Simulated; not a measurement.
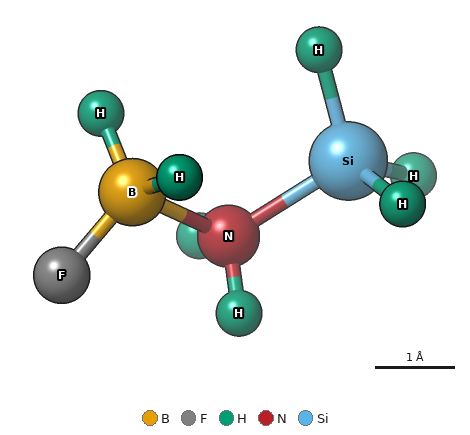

Fig. 1: The input geometry (ball-and-stick view, seen at a tilt). Bond lengths as drawn: B–F 1.39 Å, B–H 1.21 to 1.22 Å, B–N 1.71 Å, H–N 1.02 Å, H–Si 1.48 to 1.49 Å and N–Si 1.81 Å.

# Nudged elastic band, with input and output: BSiNH₇F

The run: nudged elastic band of BSiNH₇F. Method and program: RKS B3LYP/6-31G*.

One setting was made poor on purpose. It belongs to a series of runs on one base structure; here: band between the two ends.

**Input**
```yaml
crystal:
  periodic: [false, false, false]
  atoms:
    - { symbol: B, position_ang: [0.126435, -0.362472, -0.004799] }
    - { symbol: F, position_ang: [-0.862972, 0.616909, -0.003473] }
    - { symbol: H, position_ang: [1.251963, 0.053499, 0.212878] }
    - { symbol: H, position_ang: [0.043245, -1.182952, -0.896003] }
    - { symbol: "N", position_ang: [-0.22477, -1.27464, 1.400416] }
    - { symbol: H, position_ang: [-1.068159, -1.822504, 1.221442] }
    - { symbol: Si, position_ang: [1.201732, -2.272574, 1.913387] }
    - { symbol: H, position_ang: [1.825169, -2.828673, 0.697575] }
    - { symbol: H, position_ang: [2.100684, -1.368866, 2.660324] }
    - { symbol: H, position_ang: [0.718899, -3.36589, 2.79596] }
    - { symbol: H, position_ang: [-0.478926, -0.582738, 2.109894] }
basis:
  gaussian: { orbitals: "6-31G*" }
hamiltonian:
  xc: b3lyp
neb:
  order_check: false
  images: 7
  f_tol: 0.05
  max_iterations: 60
  initial_path: linear
  final_atoms:
    - { symbol: B, position_ang: [0.39390713, -0.702613, -0.3779773] }
    - { symbol: F, position_ang: [-0.82435092, 0.32254064, 2.45218925] }
    - { symbol: H, position_ang: [1.36587576, -0.02404108, -0.23375347] }
    - { symbol: H, position_ang: [-0.32755948, -0.58264619, -1.32435814] }
    - { symbol: "N", position_ang: [0.07681064, -1.6598196, 0.61758606] }
    - { symbol: H, position_ang: [-0.71913592, -2.26325763, 0.42008344] }
    - { symbol: Si, position_ang: [1.14714271, -2.18679735, 1.94209767] }
    - { symbol: H, position_ang: [1.89769155, -3.40408849, 1.53202859] }
    - { symbol: H, position_ang: [2.08026169, -1.07837736, 2.22564722] }
    - { symbol: H, position_ang: [0.31728206, -2.52587152, 3.12291137] }
    - { symbol: H, position_ang: [-0.77462523, -0.28592942, 1.73114631] }
```

Hardware: 1 thread of AMD EPYC (Zen 3), 32 GiB of memory available, shared host.

Command:
```bash
dft run input.yaml --threads 1 --pin off --max-ram 2048MiB --backend cpu --events-out ev --progress --plain --runs-dir out
```

**What the program printed**
```
Engine: dft, x86_64-unknown-linux-gnu
Functional definition: B3LYP
  parameter a0 = 0.2
  parameter ax = 0.72
  parameter ac = 0.81
  exchange = (1 - a0 - ax)*slater_x + ax*b88_x + a0*exact_x
  correlation = (1 - ac)*vwn_rpa_c + ac*lyp_c
877 factors; integrals over basis functions are off by at most 5.0e-4 eV
mean field evaluation 1: about -12872.3234 eV, gradient 4.9e1 eV
mean field evaluation 2: about -12868.4206 eV, gradient 6.6e1 eV
mean field evaluation 4: about -12876.8079 eV, gradient 1.4e0 eV
mean field evaluation 8: about -12876.8275 eV, gradient 2.0e-2 eV
mean field -12876.82753168 eV, -473.2146835622 hartree, gradient 2.0e-5 eV, S^2 0.000000; 0 other end points of the search recorded, 0 dependent functions left out
the calculation of the forces begins
reference -12876.82776313 eV, -473.2146920678 hartree; 21, 21 occupied and 57, 57 virtual orbitals, 877 factors
877 factors; integrals over basis functions are off by at most 5.7e-4 eV
mean field evaluation 16: about -12870.3608 eV, gradient 5.5e1 eV
mean field -12875.92742431 eV, -473.1816052265 hartree, gradient 2.9e-5 eV, S^2 0.000000; 0 other end points of the search recorded, 0 dependent functions left out
[... from here on the field's lines of each further geometry are left out, up to the last ...]
NEB iter   1: max|band force component| = 1.831e1 eV/Å  barrier→ = 3.1982 eV  barrier← = 2.2981 eV  Δτ_max = 0.2000 Å  (212 SCF iters)
NEB iter   2: max|band force component| = 2.277e0 eV/Å  barrier→ = 1.9415 eV  barrier← = 1.0414 eV  Δτ_max = 0.2000 Å  (194 SCF iters)
NEB iter   3: max|band force component| = 2.981e0 eV/Å  barrier→ = 1.5175 eV  barrier← = 0.6174 eV  Δτ_max = 0.1001 Å  (186 SCF iters)
NEB iter   4: max|band force component| = 1.075e0 eV/Å  barrier→ = 1.3704 eV  barrier← = 0.4703 eV  Δτ_max = 0.1504 Å  (175 SCF iters)
NEB iter   5: max|band force component| = 7.904e-1 eV/Å  barrier→ = 1.3264 eV  barrier← = 0.4263 eV  Δτ_max = 0.1968 Å  (172 SCF iters)
NEB iter   6: max|band force component| = 3.125e-1 eV/Å  barrier→ = 1.3224 eV  barrier← = 0.4223 eV  CI = image 4  Δτ_max = 0.0400 Å  (170 SCF iters)
NEB iter   7: max|band force component| = 1.768e-1 eV/Å  barrier→ = 1.3127 eV  barrier← = 0.4125 eV  CI = image 4  Δτ_max = 0.0344 Å  (168 SCF iters)
NEB iter   8: max|band force component| = 8.667e-2 eV/Å  barrier→ = 1.3090 eV  barrier← = 0.4089 eV  CI = image 4  Δτ_max = 0.0391 Å  (168 SCF iters)
NEB iter   9: max|band force component| = 1.340e-1 eV/Å  barrier→ = 1.3056 eV  barrier← = 0.4055 eV  CI = image 4  Δτ_max = 0.0196 Å  (169 SCF iters)
NEB iter  10: max|band force component| = 7.239e-2 eV/Å  barrier→ = 1.3045 eV  barrier← = 0.4043 eV  CI = image 4  Δτ_max = 0.0196 Å  (168 SCF iters)
NEB iter  11: max|band force component| = 8.765e-2 eV/Å  barrier→ = 1.3034 eV  barrier← = 0.4033 eV  CI = image 4  Δτ_max = 0.0098 Å  (168 SCF iters)
the calculation of the forces begins
reference -12875.90650755 eV, -473.1808365497 hartree; 21, 21 occupied and 57, 57 virtual orbitals, 877 factors
877 factors; integrals over basis functions are off by at most 4.9e-4 eV
mean field evaluation 672: about -12875.5244 eV, gradient 1.9e-1 eV
mean field -12875.52448529 eV, -473.1667974905 hartree, gradient 1.8e-5 eV, S^2 0.000000; 1 other end points of the search recorded, 0 dependent functions left out
the calculation of the forces begins
reference -12875.52472017 eV, -473.1668061220 hartree; 21, 21 occupied and 57, 57 virtual orbitals, 877 factors
NEB iter  12: max|band force component| = 3.170e-2 eV/Å  barrier→ = 1.3030 eV  barrier← = 0.4029 eV  CI = image 4  Δτ_max = 0.0000 Å  (324 SCF iters)
```

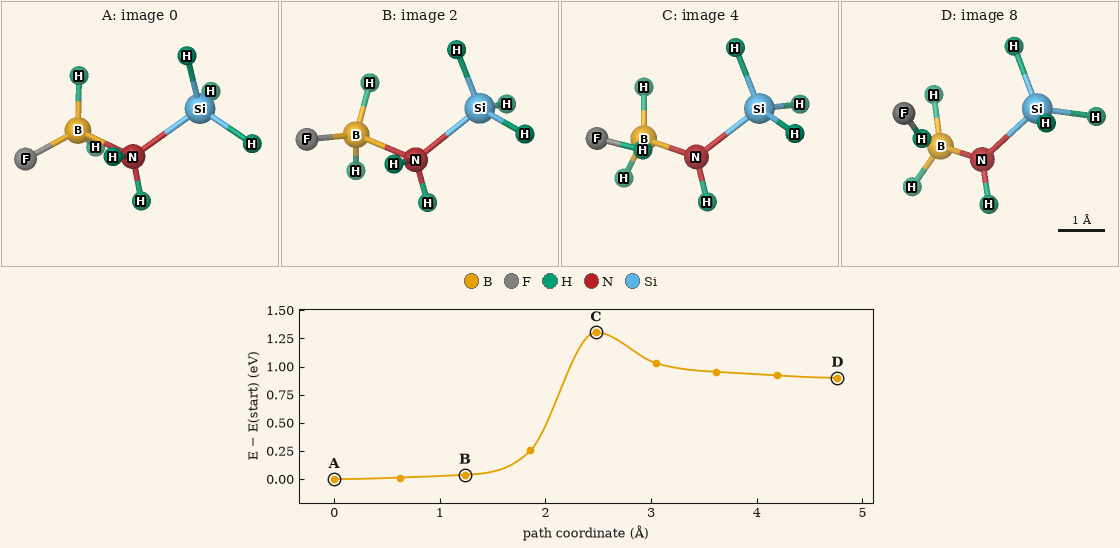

Fig. 2: Images of the last band (counted from 0; ball-and-stick, seen at a tilt) above the energy along the path; the line is a cubic interpolation that uses the forces. The highest image is number 4, 1.303 eV above the start and 0.403 eV above the end (the climbing image); the end lies 0.900 eV above the start. The path is 4.76 Å long. The band converged in 12 iterations.

```
Total energy: -12875.52472017 eV, -473.1668061220 hartree
Atom 0 at     0.183347    -0.462556     0.005326 Å, force     0.003833    -0.003456     0.030729 eV/Å
Atom 1 at    -0.775736     0.589954     1.035341 Å, force     0.006471     0.010830    -0.003522 eV/Å
Atom 2 at     1.278746     0.012873     0.030749 Å, force     0.000185     0.001918    -0.006530 eV/Å
Atom 3 at    -0.427362    -0.537477    -1.016509 Å, force    -0.006329    -0.001223    -0.013900 eV/Å
Atom 4 at    -0.075423    -1.582057     1.021687 Å, force    -0.014222    -0.024520    -0.004899 eV/Å
Atom 5 at    -0.784936    -2.247415     0.719497 Å, force    -0.002616     0.006159     0.000506 eV/Å
Atom 6 at     1.223611    -2.297401     1.993173 Å, force    -0.003420     0.017304    -0.011785 eV/Å
Atom 7 at     2.118324    -3.161875     1.179578 Å, force     0.006860     0.002053    -0.001083 eV/Å
Atom 8 at     2.002579    -1.188404     2.588782 Å, force    -0.000434     0.005463     0.006914 eV/Å
Atom 9 at     0.608528    -3.128176     3.061102 Å, force    -0.003690    -0.008284     0.003771 eV/Å
Atom 10 at    -0.718378    -0.388367     1.488875 Å, force     0.013362    -0.006244    -0.000200 eV/Å
Dipole moment:    -0.092367    -0.487319     0.235766 e Å
this run last wrote the band of iteration 12 to [file]
```

**The last band as extended XYZ (Å, eV, eV/Å)**
```
11
Properties=species:S:1:pos:R:3:forces:R:3 image=0 energy=-12876.82753
B     0.1264   -0.3625   -0.0048   -0.0109   0.0300  -0.0094
F    -0.8630    0.6169   -0.0035    0.0261  -0.0274  -0.0007
H     1.2520    0.0535    0.2129   -0.0106  -0.0052  -0.0037
H     0.0432   -1.1830   -0.8960   -0.0019   0.0059   0.0206
N    -0.2248   -1.2746    1.4004   -0.0059  -0.0034  -0.0014
H    -1.0682   -1.8225    1.2214    0.0039   0.0005   0.0038
Si    1.2017   -2.2726    1.9134    0.0015   0.0028  -0.0027
H     1.8252   -2.8287    0.6976   -0.0012   0.0010   0.0022
H     2.1007   -1.3689    2.6603   -0.0025  -0.0033   0.0005
H     0.7189   -3.3659    2.7960    0.0005   0.0025  -0.0030
H    -0.4789   -0.5827    2.1099    0.0009  -0.0036  -0.0062
11
Properties=species:S:1:pos:R:3:forces:R:3 image=1 energy=-12876.81409
B     0.1404   -0.3277    0.0081   -0.0036  -0.0021  -0.0026
F    -0.6988    0.7630    0.2179   -0.0053  -0.0065  -0.0143
H     1.3236   -0.0903    0.1764   -0.0032   0.0016   0.0083
H    -0.1174   -1.0005   -0.9666    0.0130  -0.0108   0.0014
N    -0.2524   -1.3693    1.3256   -0.0035   0.0110   0.0035
H    -1.0139   -1.9876    1.0432   -0.0024   0.0066   0.0080
Si    1.2076   -2.2454    1.9470   -0.0031  -0.0030  -0.0009
H     1.8591   -2.8972    0.7942   -0.0010   0.0086  -0.0077
H     2.0603   -1.2374    2.6066   -0.0001  -0.0034   0.0045
H     0.7656   -3.2682    2.9316    0.0011  -0.0074  -0.0103
H    -0.6409   -0.7303    2.0235    0.0080   0.0053   0.0101
11
Properties=species:S:1:pos:R:3:forces:R:3 image=2 energy=-12876.78927
B     0.1372   -0.2660    0.0193   -0.0008  -0.0048   0.0022
F    -0.5873    0.8326    0.4810    0.0147   0.0204  -0.0232
H     1.3440   -0.1329    0.0847    0.0039  -0.0198   0.0070
H    -0.2824   -0.7616   -1.0032    0.0194  -0.0178   0.0014
N    -0.2325   -1.4584    1.2299   -0.0144   0.0067   0.0176
H    -0.8916   -2.1316    0.8376   -0.0034   0.0019   0.0036
Si    1.2118   -2.2425    1.9913   -0.0024   0.0055  -0.0053
H     1.9152   -2.9991    0.9354   -0.0076   0.0253  -0.0236
H     2.0340   -1.1677    2.5788   -0.0063   0.0060   0.0053
H     0.7416   -3.1725    3.0526    0.0132  -0.0093  -0.0100
H    -0.7567   -0.8911    1.9003   -0.0165  -0.0140   0.0249
11
Properties=species:S:1:pos:R:3:forces:R:3 image=3 energy=-12876.57332
B     0.1150   -0.2523    0.0227   -0.1290   0.4135   0.0440
F    -0.6320    0.7179    0.7827    0.2356   0.2177  -0.4870
H     1.3017   -0.0281   -0.0008    0.0310  -0.0406  -0.0267
H    -0.4160   -0.5634   -1.0150    0.0475  -0.0418  -0.0048
N    -0.1463   -1.5240    1.1084   -0.1262   0.0860   0.1591
H    -0.8133   -2.2028    0.7388   -0.0231   0.0600  -0.0032
Si    1.2189   -2.2836    2.0200   -0.0044   0.0390   0.0526
H     2.0306   -3.1421    1.1252   -0.1196   0.0850  -0.0933
H     2.0213   -1.1837    2.5854   -0.0029   0.0329   0.0321
H     0.6245   -3.1227    3.0909    0.0345  -0.0140   0.0356
H    -0.6711   -0.8061    1.6494    0.0567  -0.8377   0.2915
11
Properties=species:S:1:pos:R:3:forces:R:3 image=4 energy=-12875.52448
B     0.1833   -0.4626    0.0053    0.0038  -0.0035   0.0307
F    -0.7757    0.5900    1.0353    0.0065   0.0108  -0.0035
H     1.2787    0.0129    0.0307    0.0002   0.0019  -0.0065
H    -0.4274   -0.5375   -1.0165   -0.0063  -0.0012  -0.0139
N    -0.0754   -1.5821    1.0217   -0.0142  -0.0245  -0.0049
H    -0.7849   -2.2474    0.7195   -0.0026   0.0062   0.0005
Si    1.2236   -2.2974    1.9932   -0.0034   0.0173  -0.0118
H     2.1183   -3.1619    1.1796    0.0069   0.0021  -0.0011
H     2.0026   -1.1884    2.5888   -0.0004   0.0055   0.0069
H     0.6085   -3.1282    3.0611   -0.0037  -0.0083   0.0038
H    -0.7184   -0.3884    1.4889    0.0134  -0.0062  -0.0002
11
Properties=species:S:1:pos:R:3:forces:R:3 image=5 energy=-12875.79763
B     0.2859   -0.6434   -0.0993    0.0684  -0.1121  -0.0800
F    -1.0071    0.7213    1.3224   -0.1212   0.1129   0.1640
H     1.2876   -0.0045    0.0114    0.0144  -0.0305  -0.0236
H    -0.4387   -0.5330   -1.0386   -0.0071  -0.0054  -0.0088
N     0.0316   -1.6751    0.8699    0.0635  -0.0487  -0.0830
H    -0.7529   -2.2912    0.6714    0.0080  -0.0172  -0.0210
Si    1.2638   -2.3100    1.9696    0.0145  -0.0145  -0.0092
H     2.2267   -3.1769    1.2430    0.0413  -0.0265   0.0458
H     1.9816   -1.1689    2.5830   -0.0059   0.0020  -0.0113
H     0.5928   -3.1220    3.0193   -0.0197   0.0164  -0.0177
H    -0.8381   -0.1874    1.5555   -0.0563   0.1236   0.0446
11
Properties=species:S:1:pos:R:3:forces:R:3 image=6 energy=-12875.87484
B     0.3327   -0.6675   -0.1995    0.0252  -0.0277  -0.0421
F    -1.1048    0.6586    1.7703   -0.0035  -0.0043   0.0354
H     1.3095    0.0055   -0.0695   -0.0026   0.0067  -0.0032
H    -0.4383   -0.5065   -1.0966   -0.0014   0.0069   0.0094
N     0.0995   -1.7107    0.7385    0.0071   0.0033  -0.0068
H    -0.6855   -2.3283    0.5450    0.0054  -0.0021  -0.0084
Si    1.2690   -2.2793    1.9471   -0.0125   0.0025  -0.0078
H     2.2503   -3.2219    1.3483   -0.0065  -0.0034   0.0158
H     1.9747   -1.1033    2.5001    0.0008   0.0073  -0.0081
H     0.5148   -2.9905    3.0116   -0.0055   0.0143   0.0010
H    -0.8885   -0.2470    1.6122   -0.0065  -0.0036   0.0148
11
Properties=species:S:1:pos:R:3:forces:R:3 image=7 energy=-12875.90627
B     0.3527   -0.6513   -0.2742    0.0088  -0.0118  -0.0267
F    -1.0510    0.4122    2.1554    0.0134  -0.0366   0.0259
H     1.2933    0.0629   -0.1032   -0.0060   0.0056  -0.0002
H    -0.4048   -0.4980   -1.1860    0.0042  -0.0009  -0.0006
N     0.1230   -1.7049    0.6475    0.0042   0.0172  -0.0020
H    -0.6354   -2.3468    0.4278    0.0070  -0.0028  -0.0114
Si    1.2420   -2.2150    1.9326   -0.0082  -0.0031  -0.0055
H     2.1967   -3.2368    1.4262   -0.0146  -0.0031   0.0129
H     1.9775   -1.0236    2.4022   -0.0007   0.0084  -0.0082
H     0.4376   -2.8165    3.0259   -0.0062   0.0229   0.0043
H    -0.8982   -0.3731    1.6536   -0.0020   0.0042   0.0114
11
Properties=species:S:1:pos:R:3:forces:R:3 image=8 energy=-12875.92742
B     0.3759   -0.6245   -0.3431    0.0010   0.0022  -0.0004
F    -1.0283    0.1058    2.4924   -0.0005  -0.0006   0.0043
H     1.2669    0.1406   -0.1273   -0.0022  -0.0045  -0.0018
H    -0.3250   -0.5249   -1.3071    0.0008   0.0024   0.0034
N     0.1302   -1.6649    0.5871   -0.0064  -0.0058  -0.0046
H    -0.5920   -2.3344    0.3286    0.0046   0.0024   0.0056
Si    1.2089   -2.1547    1.9191    0.0059  -0.0035   0.0001
H     2.0945   -3.2630    1.4713   -0.0006   0.0044   0.0028
H     2.0122   -0.9746    2.2958   -0.0022  -0.0027   0.0017
H     0.3834   -2.6444    3.0490    0.0002   0.0021  -0.0052
H    -0.8934   -0.4519    1.7418   -0.0005   0.0036  -0.0057
```

**Summary**

```csv
quantity,value
outcome,converged
"highest image above the start",1.303 eV
"highest image above the end",0.403 eV
wall time,3.6 min
peak memory,0.17 GiB
```

**Notes**

A deliberately poor setting: straight start. Whether the highest image is a saddle point, and of what order, was not checked.
